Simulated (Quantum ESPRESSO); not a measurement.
## CaRhO3: which magnetic order is lowest

Aim: find out which collinear order of CaRhO3 costs least.

Main program and level: Quantum ESPRESSO 7.5; PBEsol with U = 2 eV on Rh d (ortho-atomic projectors); plane waves with GBRV 1.5 PBEsol potentials, no spin-orbit coupling.

### 1. Set-up

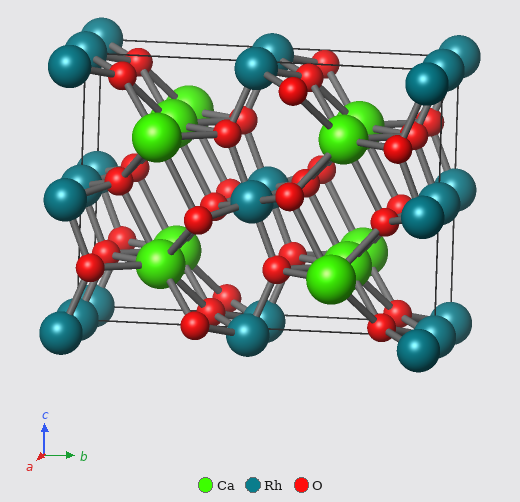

The cell as given, slightly off an axis (calcium green, rhodium blue, oxygen red). 2×1×1 cells are drawn. This picture shows the conventional cell, with its axes. Some periodic images of atoms are drawn too.

As a file:

```cif
data_structure
_symmetry_space_group_name_H-M 'P 1'
_symmetry_Int_Tables_number 1
_cell_length_a 5.1422
_cell_length_b 5.1422
_cell_length_c 7.2976
_cell_angle_alpha 90.000
_cell_angle_beta 90.000
_cell_angle_gamma 144.760
_cell_volume 111.34
loop_
_atom_site_label
_atom_site_type_symbol
_atom_site_fract_x
_atom_site_fract_y
_atom_site_fract_z
_atom_site_occupancy
Ca1 Ca 0.74984 0.25016 0.25000 1
Ca2 Ca 0.25016 0.74984 0.75000 1
Rh3 Rh 0.00000 0.00000 0.50000 1
Rh4 Rh 0.00000 0.00000 0.00000 1
O5 O 0.07551 0.92449 0.25000 1
O6 O 0.92449 0.07551 0.75000 1
O7 O 0.37341 0.62659 0.44780 1
O8 O 0.62659 0.37341 0.55220 1
O9 O 0.37341 0.62659 0.05220 1
O10 O 0.62659 0.37341 0.94780 1
```

The cell comes from Materials Project 2023-11-01, a database of computed structures, and need not be the stable phase.

### 2. Run 1, typed as ferro ++

The signs are those of the starting moments on the seeded atoms, the atoms that are given a moment.

The input, pw.in:

```
&CONTROL
  calculation = 'scf'
  prefix = 'pwscf'
  outdir = './tmp'
  pseudo_dir = './pseudo'
  disk_io = 'nowf'
/
&SYSTEM
  ibrav = 0
  celldm(1) = 8
  nat = 10
  ntyp = 3
  ecutwfc = 40
  ecutrho = 280
  nbnd = 58
  occupations = 'smearing'
  smearing = 'fd'
  degauss = 0.00367493
  nspin = 2
  starting_magnetization(1) = 0
  starting_magnetization(2) = 0.0667
  starting_magnetization(3) = 0
/
&ELECTRONS
  conv_thr = 2d-08
  electron_maxstep = 150
  mixing_beta = 0.3
/
ATOMIC_SPECIES
Ca     40.0780 ca_pbesol_v1.uspp.F.UPF
Rh    102.9055 rh_pbesol_v1.4.uspp.F.UPF
O      15.9990 o_pbesol_v1.2.uspp.F.UPF
CELL_PARAMETERS alat
   0.3676865892533   -1.1576842395426    0.0000000000000
   0.3676865892533    1.1576842395426    0.0000000000000
   0.0000000000000    0.0000000000000    1.7238048827838
ATOMIC_POSITIONS crystal
Ca      0.7498370300    0.2501629700    0.2500000000
Ca      0.2501629700    0.7498370300    0.7500000000
Rh      0.0000000000    0.0000000000    0.5000000000
Rh      0.0000000000    0.0000000000    0.0000000000
O       0.0755089500    0.9244910500    0.2500000000
O       0.9244910500    0.0755089500    0.7500000000
O       0.3734113300    0.6265886700    0.4478044100
O       0.6265886700    0.3734113300    0.5521955900
O       0.3734113300    0.6265886700    0.0521955900
O       0.6265886700    0.3734113300    0.9478044100
K_POINTS automatic
6 6 6 0 0 0
HUBBARD {ortho-atomic}
U Rh-4d 2.0000
```

Run with:

```bash
> OMP_NUM_THREADS=1 mpirun -n 4 pw.x -nk 4 -in pw.in > pw.out
```

Output:

```text
Program PWSCF v.7.5 starts

     Message from routine setup:
     using ibrav=0 with symmetry is DISCOURAGED, use correct ibrav instead

     K-points division:     npool     =       4
     Subspace diagonalization in iterative solution of the eigenvalue problem:

     G-vector sticks info
     --------------------
     sticks:   dense  smooth     PW     G-vecs:    dense   smooth      PW
     Sum        1211     691    235                59387    25645    5151

     Using Slab Decomposition

     bravais-lattice index     =            0
     lattice parameter (alat)  =       8.0000  a.u.
     unit-cell volume          =     751.3737 (a.u.)^3
     number of atoms/cell      =           10
     number of atomic types    =            3
     number of electrons       =        86.00
     number of Kohn-Sham states=           58
     kinetic-energy cutoff     =      40.0000  Ry
     charge density cutoff     =     280.0000  Ry
     scf convergence threshold =      2.0E-08
     mixing beta               =       0.3000
     number of iterations used =            8  plain     mixing
     Exchange-correlation= SLA  PW   PSX  PSC
                           (   1   4  10   8   0   0   0)
     Hubbard projectors: ortho-atomic
     Hubbard parameters of DFT+U (Dudarev formulation) in eV:
     U(Rh-4d) =  2.0000

     Internal variables: lda_plus_u =T, lda_plus_u_kind = 0

     Internal variables: orbital_resolved =F, hub_pot_fix =F, apply_U = F

     celldm(1)=   8.000000  celldm(2)=   0.000000  celldm(3)=   0.000000
     celldm(4)=   0.000000  celldm(5)=   0.000000  celldm(6)=   0.000000

     crystal axes: (cart. coord. in units of alat)
               a(1) = (   0.367687  -1.157684   0.000000 )
               a(2) = (   0.367687   1.157684   0.000000 )
               a(3) = (   0.000000   0.000000   1.723805 )

     reciprocal axes: (cart. coord. in units 2 pi/alat)
               b(1) = (  1.359854 -0.431897  0.000000 )
               b(2) = (  1.359854  0.431897 -0.000000 )
               b(3) = ( -0.000000  0.000000  0.580112 )

     PseudoPot. # 1 for Ca read from file:
     ca_pbesol_v1.uspp.F.UPF
     Pseudo is Ultrasoft + core correction, Zval = 10.0
     Generated by new atomic code, or converted to UPF format
     Using radial grid of  845 points,  6 beta functions with:
                l(1) =   0
                l(2) =   0
                l(3) =   1
                l(4) =   1
                l(5) =   2
                l(6) =   2
     Q(r) pseudized with  8 coefficients,  rinner =    1.500   1.500   1.500
                                                       1.500   1.500

     PseudoPot. # 2 for Rh read from file:
     rh_pbesol_v1.4.uspp.F.UPF
     Pseudo is Ultrasoft + core correction, Zval = 15.0
     Generated by new atomic code, or converted to UPF format
     Using radial grid of  969 points,  7 beta functions with:
                l(1) =   0
                l(2) =   0
                l(3) =   1
                l(4) =   1
                l(5) =   2
                l(6) =   2
                l(7) =   2
     Q(r) pseudized with  8 coefficients,  rinner =    1.200   1.200   1.200
                                                       1.200   1.200

     PseudoPot. # 3 for O  read from file:
     o_pbesol_v1.2.uspp.F.UPF
     Pseudo is Ultrasoft + core correction, Zval =  6.0
     Generated by new atomic code, or converted to UPF format
     Using radial grid of  737 points,  5 beta functions with:
                l(1) =   0
                l(2) =   0
                l(3) =   1
                l(4) =   1
                l(5) =   2
     Q(r) pseudized with  8 coefficients,  rinner =    0.900   0.900   0.900
                                                       0.900   0.900

     atomic species   valence    mass     pseudopotential
     Ca               10.00    40.07800     Ca( 1.00)
     Rh               15.00   102.90550     Rh( 1.00)
     O                 6.00    15.99900     O ( 1.00)

     Starting magnetic structure
     atomic species   magnetization
     Ca              0.000
     Rh              0.067
     O               0.000

      8 Sym. Ops., with inversion, found ( 4 have fractional translation)

   Cartesian axes

     site n.     atom                  positions (alat units)
         1        Ca     tau(   1) = (   0.3676866  -0.5784648   0.4309512  )
         2        Ca     tau(   2) = (   0.3676866   0.5784648   1.2928537  )
         3        Rh     tau(   3) = (   0.0000000   0.0000000   0.8619024  )
         4        Rh     tau(   4) = (   0.0000000   0.0000000   0.0000000  )
         5        O      tau(   5) = (   0.3676866   0.9828532   0.4309512  )
         6        O      tau(   6) = (   0.3676866  -0.9828532   1.2928537  )
         7        O      tau(   7) = (   0.3676866   0.2930994   0.7719274  )
         8        O      tau(   8) = (   0.3676866  -0.2930994   0.9518775  )
         9        O      tau(   9) = (   0.3676866   0.2930994   0.0899750  )
        10        O      tau(  10) = (   0.3676866  -0.2930994   1.6338299  )

     number of k points=    52  Fermi-Dirac smearing, width (Ry)=  0.0037
                       cart. coord. in units 2pi/alat
        k(    1) = (   0.0000000   0.0000000   0.0000000), wk =   0.0046296
        k(    2) = (   0.0000000   0.0000000   0.0966853), wk =   0.0092593
        k(    3) = (   0.0000000   0.0000000   0.1933707), wk =   0.0092593
        k(    4) = (   0.0000000   0.0000000  -0.2900560), wk =   0.0046296
        k(    5) = (   0.2266423   0.0719828   0.0000000), wk =   0.0185185
        [... 47 further k-points ...]

     Dense  grid:    59387 G-vectors     FFT dimensions: (  54,  54,  80)

     Smooth grid:    25645 G-vectors     FFT dimensions: (  40,  40,  60)

     Check: negative core charge=   -0.000002
     Generating pointlists ...
     new r_m :   0.2252 (alat units)  1.8018 (a.u.) for type    1
     new r_m :   0.1918 (alat units)  1.5347 (a.u.) for type    2
     new r_m :   0.1918 (alat units)  1.5347 (a.u.) for type    3

     Initial potential from superposition of free atoms

     starting charge      84.9895, renormalised to      86.0000

     negative rho (up, down):  5.855E-02 5.116E-02

     STARTING HUBBARD OCCUPATIONS:

     =================== HUBBARD OCCUPATIONS ===================
     ------------------------ ATOM    3 ------------------------
     Tr[ns(  3)] (up, down, total) =   5.00000  2.50000  7.50000
     Atomic magnetic moment for atom   3 =   2.50000
     [... lines left out ...]
     ------------------------ ATOM    4 ------------------------
     Tr[ns(  4)] (up, down, total) =   5.00000  2.50000  7.50000
     Atomic magnetic moment for atom   4 =   2.50000
     [... lines left out ...]
     Number of occupied Hubbard levels =   15.0000

     Atomic wfc used for Hubbard projectors are orthogonalized

     Starting wfcs are   68 randomized atomic wfcs

     Self-consistent Calculation

     iteration #  1     ecut=    40.00 Ry     beta= 0.30
     Davidson diagonalization with overlap
     ethr =  1.00E-02,  avg # of iterations =  2.0

     =================== HUBBARD OCCUPATIONS ===================
     ------------------------ ATOM    3 ------------------------
     Tr[ns(  3)] (up, down, total) =   3.54527  2.54083  6.08610
     Atomic magnetic moment for atom   3 =   1.00443
     [... lines left out ...]
     ------------------------ ATOM    4 ------------------------
     Tr[ns(  4)] (up, down, total) =   3.54527  2.54083  6.08610
     Atomic magnetic moment for atom   4 =   1.00443
     [... lines left out ...]
     Number of occupied Hubbard levels =   12.1722

     negative rho (up, down):  5.890E-02 5.600E-02

     total energy              =    -684.57020894 Ry
     estimated scf accuracy    <       4.13894320 Ry

     total magnetization       =     2.00 Bohr mag/cell
     absolute magnetization    =     2.26 Bohr mag/cell

     iteration #  2     ecut=    40.00 Ry     beta= 0.30
     Davidson diagonalization with overlap
     ethr =  4.81E-03,  avg # of iterations =  2.0

     negative rho (up, down):  5.849E-02 5.688E-02

     total energy              =    -685.42747650 Ry
     estimated scf accuracy    <       0.92349573 Ry

     total magnetization       =     1.63 Bohr mag/cell
     absolute magnetization    =     1.70 Bohr mag/cell

     iteration #  3     ecut=    40.00 Ry     beta= 0.30
     Davidson diagonalization with overlap
     ethr =  1.07E-03,  avg # of iterations =  2.0

     negative rho (up, down):  5.838E-02 5.887E-02

     total energy              =    -685.56621672 Ry
     estimated scf accuracy    <       0.09047515 Ry

     total magnetization       =     1.94 Bohr mag/cell
     absolute magnetization    =     2.01 Bohr mag/cell

     [... further iterations left out ...]

     iteration # 10     ecut=    40.00 Ry     beta= 0.30
     Davidson diagonalization with overlap
     ethr =  1.07E-08,  avg # of iterations =  2.0

     negative rho (up, down):  5.790E-02 6.255E-02

     total energy              =    -685.58539659 Ry
     estimated scf accuracy    <       0.00000239 Ry

     total magnetization       =     2.00 Bohr mag/cell
     absolute magnetization    =     2.05 Bohr mag/cell

     iteration # 11     ecut=    40.00 Ry     beta= 0.30
     Davidson diagonalization with overlap
     ethr =  2.78E-09,  avg # of iterations =  2.0

     negative rho (up, down):  5.790E-02 6.255E-02

     total energy              =    -685.58539688 Ry
     estimated scf accuracy    <       0.00000114 Ry

     total magnetization       =     2.00 Bohr mag/cell
     absolute magnetization    =     2.05 Bohr mag/cell

     iteration # 12     ecut=    40.00 Ry     beta= 0.30
     Davidson diagonalization with overlap
     ethr =  1.33E-09,  avg # of iterations =  2.0

     negative rho (up, down):  5.790E-02 6.255E-02

     total energy              =    -685.58539717 Ry
     estimated scf accuracy    <       0.00000005 Ry

     total magnetization       =     2.00 Bohr mag/cell
     absolute magnetization    =     2.05 Bohr mag/cell

     iteration # 13     ecut=    40.00 Ry     beta= 0.30
     Davidson diagonalization with overlap
     ethr =  5.50E-11,  avg # of iterations =  2.0

     negative rho (up, down):  5.790E-02 6.255E-02

     Magnetic moment per site  (integrated on atomic sphere of radius R)
     atom   1 (R=0.225)  charge=  7.5671  magn=  0.0051
     atom   2 (R=0.225)  charge=  7.5671  magn=  0.0051
     atom   3 (R=0.192)  charge= 10.4969  magn=  0.4400
     atom   4 (R=0.192)  charge= 10.4969  magn=  0.4400
     atom   5 (R=0.192)  charge=  5.4003  magn=  0.1762
     atom   6 (R=0.192)  charge=  5.4003  magn=  0.1762
     atom   7 (R=0.192)  charge=  5.3561  magn=  0.1122
     atom   8 (R=0.192)  charge=  5.3561  magn=  0.1122
     atom   9 (R=0.192)  charge=  5.3561  magn=  0.1122
     atom  10 (R=0.192)  charge=  5.3561  magn=  0.1122

     End of self-consistent calculation

     =================== HUBBARD OCCUPATIONS ===================
     ------------------------ ATOM    3 ------------------------
     Tr[ns(  3)] (up, down, total) =   3.92326  3.40379  7.32705
     Atomic magnetic moment for atom   3 =   0.51947
     [... lines left out ...]
     ------------------------ ATOM    4 ------------------------
     Tr[ns(  4)] (up, down, total) =   3.92326  3.40379  7.32705
     Atomic magnetic moment for atom   4 =   0.51947
     [... lines left out ...]
     Number of occupied Hubbard levels =   14.6541

     Number of k-points >= 100: set verbosity='high' to print the bands.

     the Fermi energy is    11.0926 ev

!    total energy              =    -685.58539720 Ry
     estimated scf accuracy    <          8.9E-09 Ry
     smearing contrib. (-TS)   =      -0.00177770 Ry
     internal energy E=F+TS    =    -685.58361950 Ry

     The total energy is F=E-TS. E is the sum of the following terms:
     one-electron contribution =    -182.63937855 Ry
     hartree contribution      =     145.59021910 Ry
     xc contribution           =    -126.28901406 Ry
     ewald contribution        =    -522.45346145 Ry
     Hubbard energy            =       0.20801545 Ry

     total magnetization       =     2.00 Bohr mag/cell
     absolute magnetization    =     2.05 Bohr mag/cell

     convergence has been achieved in  13 iterations

=------------------------------------------------------------------------------=
   JOB DONE.
=------------------------------------------------------------------------------=
```

The job ended after 2.6 min (4 MPI ranks of Arm Neoverse V2, shared host; peak memory 0.94 GiB; 10 min of CPU time).

Spin moment in the atom's sphere by atom:

```tsv
atom	spin moment in the atom's sphere (μB)
Ca1	0.005
Ca2	0.005
Rh3	0.440
Rh4	0.440
O5	0.176
O6	0.176
O7	0.112
O8	0.112
O9	0.112
O10	0.112
```

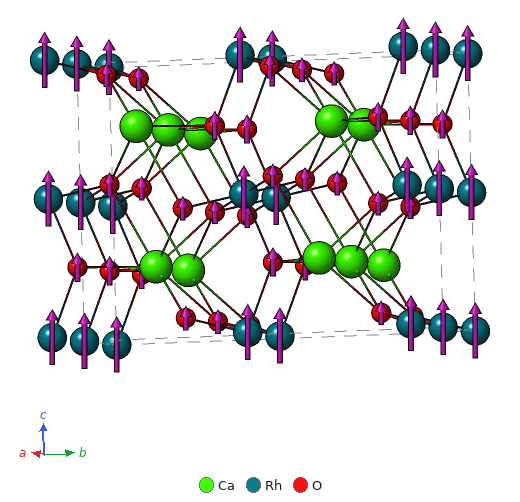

Spin moment in the atom's sphere as arrows, the longest 0.44 μB. Up and down stand for the sign. Arrows give size and sign along the axis of quantisation, drawn up and down the page. Each arrow also spans its atom, so small moments look longer than they are. 2×1×1 conventional cells are drawn. Some periodic images of atoms are drawn too.

This step gave:

```yaml
smearing_term_ts: 0.02419 eV
magnetization: 1.997 μB
absolute_magnetization: 2.049 μB
final_state: ferromagnetic
```

(Continued in part 2 of 2.)

[Logs and program files are shortened in this print: banners, set-up blocks, solver, clock and traceback lines can be left out without a mark of their own.]

[Logs are printed without paths, hosts, clocks, repeated set-up lines and the standing remarks that a program may print on its own settings, such as how far it seeks lower states.]

[Hosts, paths, dates, database ids (printed as entryN), source tags and the programs' standing remarks are cut or masked in the printed files.]

[Where a cell is said to come from a database of computed structures, the database is the Materials Project.]
